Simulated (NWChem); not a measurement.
## CO: property calculation (part 1 of 2)

- system: CO
- method: HCTH/120/pcseg-1, RKS, dispersion D3(BJ) (NWChem 7.3.0)

The atoms were displaced at random from an optimised geometry.

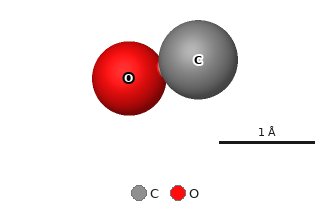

*The structure as given in the input (ball-and-stick view, seen at an oblique angle).*

Bond lengths as drawn: C–O 0.82 Å.

### The input
```
start co
title "CO HCTH 120"
memory 2200 mb

geometry units au noautosym nocenter noautoz
 C   0.61945978 -0.29457807  0.07351035
 O  -0.60031686  0.38755070 -0.60123148
end

basis "ao basis" spherical bse
 C library pcseg-1
 O library pcseg-1
end

dft
 xc hcth120
 mult 1
 disp vdw 4
 grid fine
 convergence energy 1e-08
 mulliken
end

property
 quadrupole
 dipole
end

task dft property
```

Hardware: 1 thread of Intel Xeon @ 2.80GHz (Skylake/Cascade Lake), 24 GiB of memory available, shared host.

Command:
```bash
nwchem co.nw > co.out
```

### Output
```
Northwest Computational Chemistry Package (NWChem) 7.3.0
             --------------------------------------------------------

           Job information
           ---------------

    nwchem branch   = 7.3.0
    use scalapack   = T
    input           = co.nw
    prefix          = co.
    data base       = ./co.db
    status          = startup
    nproc           =        1

           Memory information
           ------------------

    heap     =     72089598 doubles =      550.0 Mbytes
    stack    =     72089595 doubles =      550.0 Mbytes
    global   =    144179200 doubles =     1100.0 Mbytes (distinct from heap & stack)
    total    =    288358393 doubles =     2200.0 Mbytes
    verify   = yes
    hardfail = no

           Directory information
           ---------------------

  0 permanent = .
  0 scratch   = .

                                NWChem Input Module
                                -------------------

                                    CO HCTH 120
                                    -----------

                             Geometry "geometry" -> ""
                             -------------------------

 Output coordinates in a.u. (scale by  1.000000000 to convert to a.u.)

  No.       Tag          Charge          X              Y              Z
 ---- ---------------- ---------- -------------- -------------- --------------
    1 C                    6.0000     0.61945978    -0.29457807     0.07351035
    2 O                    8.0000    -0.60031686     0.38755070    -0.60123148

      Atomic Mass
      -----------

      C                 12.000000
      O                 15.994910

 Effective nuclear repulsion energy (a.u.)      30.9295862756

            Nuclear Dipole moment (a.u.)
            ----------------------------
        X                 Y               Z
 ---------------- ---------------- ----------------
    -1.0857762000     1.3329371800    -4.3687897400

            XYZ format geometry
            -------------------
     2
 geometry
 C                     0.32780402    -0.15588401     0.03890000
 O                    -0.31767402     0.20508301    -0.31815802

 ==============================================================================
                                internuclear distances
 ------------------------------------------------------------------------------
       center one      |      center two      | atomic units |       a.u.
 ------------------------------------------------------------------------------
    2 O                |   1 C                |     1.55191  |     1.55191
 ------------------------------------------------------------------------------
                         number of included internuclear distances:          1
 ==============================================================================

                      Basis "ao basis" -> "" (spherical)
                      -----
  [basis functions not shown]

 Summary of "ao basis" -> "" (spherical)
 ------------------------------------------------------------------------------
       Tag                 Description            Shells   Functions and Types
 ---------------- ------------------------------  ------  ---------------------
 C                          pcseg-1                  6       14   3s2p1d
 O                          pcseg-1                  6       14   3s2p1d

                              NWChem Property Module
                              ----------------------

                                    CO HCTH 120

  itol2e modified to match energy
  convergence criterion.

                                 NWChem DFT Module
                                 -----------------

                                    CO HCTH 120

 Summary of "ao basis" -> "ao basis" (spherical)
 ------------------------------------------------------------------------------
       Tag                 Description            Shells   Functions and Types
 ---------------- ------------------------------  ------  ---------------------
 C                          pcseg-1                  6       14   3s2p1d
 O                          pcseg-1                  6       14   3s2p1d

  Caching 1-el integrals

            General Information
            -------------------
          SCF calculation type: DFT
          Wavefunction type:  closed shell.
          No. of atoms     :     2
          No. of electrons :    14
           Alpha electrons :     7
            Beta electrons :     7
          Charge           :     0
          Spin multiplicity:     1
          Use of symmetry is: off; symmetry adaption is: off
          Maximum number of iterations:  50
          AO basis - number of functions:    28
                     number of shells:    12
          Convergence on energy requested:  1.00D-08
          Convergence on density requested:  1.00D-05
          Convergence on gradient requested:  5.00D-04

              XC Information
              --------------
                     HCTH120  Method XC Functional
                      HCTH120  Exchange Functional  1.000
                   HCTH120  Correlation Functional  1.000

             Grid Information
             ----------------
          Grid used for XC integration:  fine
          Radial quadrature: Mura-Knowles
          Angular quadrature: Lebedev.
          Tag              B.-S. Rad. Rad. Pts. Rad. Cut. Ang. Pts.
          ---              ---------- --------- --------- ---------
          C                   0.70       70           5.0       590
          O                   0.60       70           5.0       590
          Grid pruning is: on
          Number of quadrature shells:   140
          Spatial weights used:  Erf1

          Convergence Information
          -----------------------
          Convergence aids based upon iterative change in
          total energy or number of iterations.
          Levelshifting, if invoked, occurs when the
          HOMO/LUMO gap drops below (HL_TOL):  1.00D-02
          DIIS, if invoked, will attempt to extrapolate
          using up to (NFOCK): 10 stored Fock matrices.

                    Damping( 0%)  Levelshifting(0.5)       DIIS
                  --------------- ------------------- ---------------
          dE  on:    start            ASAP                start
          dE off:    2 iters         50 iters            50 iters

      Screening Tolerance Information
      -------------------------------
          Density screening/tol_rho:  1.00D-11
          AO Gaussian exp screening on grid/accAOfunc:  18
          CD Gaussian exp screening on grid/accCDfunc:  20
          XC Gaussian exp screening on grid/accXCfunc:  20
          Schwarz screening/accCoul:  1.00D-09

      Dispersion Parameters
      ---------------------

           DFT-D3BJ Model
          s6 scale factor  :        1.000000000000
          s8 scale factor  :        1.082100000000
          a1 parameter     :        0.356300000000
          a2 parameter     :        4.335900000000
              vdW contrib  :       -0.000753217178

      Superposition of Atomic Density Guess
      -------------------------------------

 Sum of atomic energies:        -112.38687297

      Non-variational initial energy
      ------------------------------

 Total energy =    -113.696711
 1-e energy   =    -211.306482
 2-e energy   =      66.680185
 HOMO         =      -0.454145
 LUMO         =       0.129427

   Time after variat. SCF:      0.1

     ---------------------------------------------
      Total Density - Mulliken Population Analysis
     ---------------------------------------------

    Atom       Charge   Shell Charges
 -----------   ------   -------------------------------------------------------
    1 C    6     6.00   2.00  0.91  0.89  1.86  0.23  0.11
    2 O    8     8.00   2.00  0.96  0.65  3.30  1.05  0.04
   Time prior to 1st pass:      0.1

 Grid_pts file          = ./co.gridpts.0
 Record size in doubles =  12289        No. of grid_pts per rec  =   3070
 Max. records in memory =     31        Max. recs in file   = *********

           Memory utilization after 1st SCF pass:
           Heap Space remaining (MW):       38.15            38152502
          Stack Space remaining (MW):       72.09            72089332

   convergence    iter        energy       DeltaE   RMS-Dens  Diis-err    time
 ---------------- ----- ----------------- --------- --------- ---------  ------
 d= 0,ls=0.0,diis     1   -112.7459172829 -1.44D+02  1.59D-02  2.51D-01     0.2
 d= 0,ls=0.0,diis     2   -112.7383683364  7.55D-03  9.73D-03  3.25D-01     0.4
 d= 0,ls=0.0,diis     3   -112.7636037876 -2.52D-02  2.34D-03  1.86D-02     0.5
 d= 0,ls=0.0,diis     4   -112.7651254792 -1.52D-03  4.32D-04  1.53D-04     0.6
 d= 0,ls=0.0,diis     5   -112.7651445721 -1.91D-05  1.50D-05  6.74D-07     0.8
 d= 0,ls=0.0,diis     6   -112.7651446398 -6.77D-08  1.39D-06  3.26D-09     0.9
 d= 0,ls=0.0,diis     7   -112.7651446401 -3.19D-10  1.81D-07  5.35D-11     1.0

         Total DFT energy =     -112.765144640096
      One electron energy =     -213.374576743706
           Coulomb energy =       84.042431931202
    Exchange-Corr. energy =      -14.361832886003
 Nuclear repulsion energy =       30.929586275590

    Dispersion correction =       -0.000753217178

 Numeric. integr. density =       14.000000102241

     Total iterative time =      1.0s

                       DFT Final Molecular Orbital Analysis
                       ------------------------------------

 Vector    1  Occ=2.000000D+00  E=-1.883168D+01
              MO Center= -3.2D-01,  2.0D-01, -3.2D-01, r^2= 1.5D-02
   Bfn.  Coefficient  Atom+Function         Bfn.  Coefficient  Atom+Function
  ----- ------------  ---------------      ----- ------------  ---------------
    15      0.993045  2 O  s                 16      0.039929  2 O  s

 Vector    2  Occ=2.000000D+00  E=-9.932876D+00
              MO Center=  3.3D-01, -1.6D-01,  3.8D-02, r^2= 2.8D-02
   Bfn.  Coefficient  Atom+Function         Bfn.  Coefficient  Atom+Function
  ----- ------------  ---------------      ----- ------------  ---------------
     1      0.991196  1 C  s                  2      0.036265  1 C  s

 Vector    3  Occ=2.000000D+00  E=-1.229605D+00
              MO Center= -9.9D-02,  8.3D-02, -2.0D-01, r^2= 3.2D-01
   Bfn.  Coefficient  Atom+Function         Bfn.  Coefficient  Atom+Function
  ----- ------------  ---------------      ----- ------------  ---------------
    16      0.420235  2 O  s                  2      0.260857  1 C  s
    15     -0.239983  2 O  s                  4     -0.236189  1 C  px
     1     -0.202020  1 C  s                 18      0.197284  2 O  px
    17      0.182565  2 O  s                  5      0.132083  1 C  py
     6     -0.130653  1 C  pz                19     -0.110326  2 O  py

 Vector    4  Occ=2.000000D+00  E=-5.668474D-01
              MO Center= -1.2D-01,  9.4D-02, -2.1D-01, r^2= 5.9D-01
   Bfn.  Coefficient  Atom+Function         Bfn.  Coefficient  Atom+Function
  ----- ------------  ---------------      ----- ------------  ---------------
    19      0.431136  2 O  py                20      0.384534  2 O  pz
     5      0.287133  1 C  py                 6      0.256096  1 C  pz
    22      0.184629  2 O  py                23      0.164672  2 O  pz
     8      0.034021  1 C  py                 9      0.030343  1 C  pz
    10     -0.030382  1 C  d -2              13      0.029283  1 C  d  1

 Vector    5  Occ=2.000000D+00  E=-5.668474D-01
              MO Center= -1.2D-01,  9.4D-02, -2.1D-01, r^2= 5.9D-01
   Bfn.  Coefficient  Atom+Function         Bfn.  Coefficient  Atom+Function
  ----- ------------  ---------------      ----- ------------  ---------------
    18      0.356468  2 O  px                20     -0.351344  2 O  pz
    19      0.289894  2 O  py                 4      0.237405  1 C  px
     6     -0.233992  1 C  pz                 5      0.193067  1 C  py
    21      0.152653  2 O  px                23     -0.150459  2 O  pz
    22      0.124144  2 O  py                14     -0.037942  1 C  d  2

 Vector    6  Occ=2.000000D+00  E=-5.125409D-01
              MO Center= -5.2D-01,  3.2D-01, -4.3D-01, r^2= 4.2D-01
   Bfn.  Coefficient  Atom+Function         Bfn.  Coefficient  Atom+Function
  ----- ------------  ---------------      ----- ------------  ---------------
    18     -0.475438  2 O  px                17      0.454263  2 O  s
    19      0.265876  2 O  py                20     -0.262997  2 O  pz
    16      0.248945  2 O  s                  2     -0.190983  1 C  s
    21     -0.187878  2 O  px                 4      0.160835  1 C  px
     1      0.123680  1 C  s                 22      0.105066  2 O  py

 Vector    7  Occ=2.000000D+00  E=-2.910168D-01
              MO Center=  6.5D-01, -3.4D-01,  2.2D-01, r^2= 7.8D-01
   Bfn.  Coefficient  Atom+Function         Bfn.  Coefficient  Atom+Function
  ----- ------------  ---------------      ----- ------------  ---------------
     3      0.642024  1 C  s                  4      0.342818  1 C  px
     2      0.337334  1 C  s                  5     -0.191712  1 C  py
     6      0.189636  1 C  pz                 1     -0.146640  1 C  s
    17     -0.127887  2 O  s                  7      0.108823  1 C  px
    18     -0.102713  2 O  px                16     -0.091231  2 O  s

 Vector    8  Occ=0.000000D+00  E= 7.746214D-02
              MO Center=  3.6D-01, -1.7D-01,  5.8D-02, r^2= 2.0D+00
   Bfn.  Coefficient  Atom+Function         Bfn.  Coefficient  Atom+Function
  ----- ------------  ---------------      ----- ------------  ---------------
     8      0.664084  1 C  py                 7      0.610192  1 C  px
     9     -0.431731  1 C  pz                22     -0.420770  2 O  py
    21     -0.386623  2 O  px                 5      0.277373  1 C  py
    19     -0.277356  2 O  py                23      0.273549  2 O  pz
     4      0.254864  1 C  px                18     -0.254848  2 O  px

 Vector    9  Occ=0.000000D+00  E= 7.746214D-02
              MO Center=  3.6D-01, -1.7D-01,  5.8D-02, r^2= 2.0D+00
   Bfn.  Coefficient  Atom+Function         Bfn.  Coefficient  Atom+Function
  ----- ------------  ---------------      ----- ------------  ---------------
     9      0.790163  1 C  pz                 8      0.604633  1 C  py
    23     -0.500654  2 O  pz                22     -0.383101  2 O  py
     6      0.330034  1 C  pz                20     -0.330013  2 O  pz
     5      0.252542  1 C  py                19     -0.252526  2 O  py
     7     -0.098968  1 C  px                21      0.062707  2 O  px
```

The NWChem run behind this (2 atoms in its input) took 1.6 s (wall time) on one thread of Intel Xeon at 2.8 GHz (Skylake/Cascade Lake). The machine was shared with other jobs, which can slow a run.
